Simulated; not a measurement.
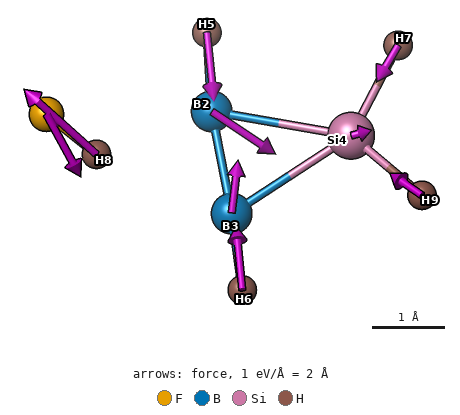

Starting geometry of B₂SiH₅F with the computed forces as purple arrows. A ball-and-stick model, seen at a tilt.

Method: RKS PBE0-D4/def2-TZVP.

Input file:
```yaml
crystal:
  periodic: [false, false, false]
  atoms:
    - {symbol: F, position_ang: [-0.916168, 2.763685, 2.056811]}
    - {symbol: B, position_ang: [0.015336, 1.303163, 0.077792]}
    - {symbol: B, position_ang: [-1.046957, 0.254695, 0.310646]}
    - {symbol: Si, position_ang: [0.708089, -0.640699, -0.048265]}
    - {symbol: H, position_ang: [0.881198, 2.040642, -0.301371]}
    - {symbol: H, position_ang: [-1.837900, -0.552195, 0.717207]}
    - {symbol: H, position_ang: [2.052741, -0.416351, -0.670918]}
    - {symbol: H, position_ang: [-1.127904, 2.029255, 1.483291]}
    - {symbol: H, position_ang: [0.547100, -2.094516, 0.287014]}
basis:
  gaussian: {orbitals: def2-TZVP}
hamiltonian: {xc: pbe0, dispersion: d4}
relax: {f_tol: 0.005, max_steps: 200}
```

Run as
```bash
dft run in.yaml --threads 2 --pin off --events-out ev --progress --plain --max-ram 4352MiB
```

Q: What follows when this structure is relaxed?

A: It isn't relaxed: the largest force vector, on H8, is 0.74 eV/Å. The final displacements have little in common with the starting forces (cosine between the two patterns 0.20). After 17 accepted moves (19 points after the start) the energy has fallen by 12.6 kJ/mol. Largest force component: 0.55 eV/Å at the start, 0.0028 eV/Å at the end. The line search rejected the trial steps at points 3, 18 of the run, counted from 0. The forces were under the threshold at step 16 (counted from 0), but the run went on from there. F1 moves most after the best rigid fit: 0.88 Å. By element the largest moves are F 0.88 Å, B 0.55 Å, H 0.55 Å, Si 0.19 Å. Some distances before and after: B2–Si4 2.067 → 2.014 Å, B2–B3 1.511 → 1.481 Å, B2–H5 1.199 → 1.179 Å, F1–H8 0.956 → 0.936 Å. Among the angles between lasting bonds that change: B2–B3–H6 169.0° → 176.5°, B3–B2–H5 169.6° → 176.5°, B3–Si4–H9 107.4° → 103.2°. Cost: 61 s on 2 threads of Arm Neoverse V1, on a shared host.
